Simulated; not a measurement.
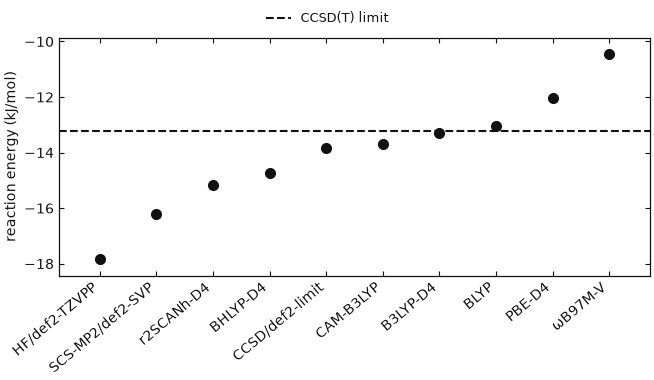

Electronic reaction energy of C₂H₁₀BNSi (CB(C)[SiH2]N) + SiNH₂F (N[Si]F) [singlet] → C₂H₈BFSi (CB(C)[SiH2]F) + SiN₂H₄ (N[Si]N) [singlet] (SMILES in brackets) at several levels (functionals in def2-TZVPP unless a basis is named), isolated molecules at PBE0-D4 triple-zeta geometries, minima by their frequencies, no zero-point or thermal terms. The line is frozen-core CCSD(T) at the basis limit (MP2 extrapolated from triple and quadruple zeta, plus CCSD(T) less MP2 in a smaller set). No dispersion term is added to CAM-B3LYP and BLYP. The distance of SCS-MP2/def2-SVP to the limit includes basis error.

Q: Which level comes closest to the line (CCSD(T) limit), and which misses most?

A: Closest B3LYP-D4 (−13.3 kJ/mol), against −13.2 kJ/mol; farthest HF/def2-TZVPP (−17.8 kJ/mol).

Q: What do zero-point energy and temperature add?

A: Zero-point change 2.6 kJ/mol; at 298.15 K and 1 bar the CCSD(T) limit plus thermal terms gives an enthalpy of reaction of −11.9 and a free energy of −5.8 kJ/mol (harmonic PBE0-D4 modes, ideal gas).

Caveats: one conformer of each flexible molecule.
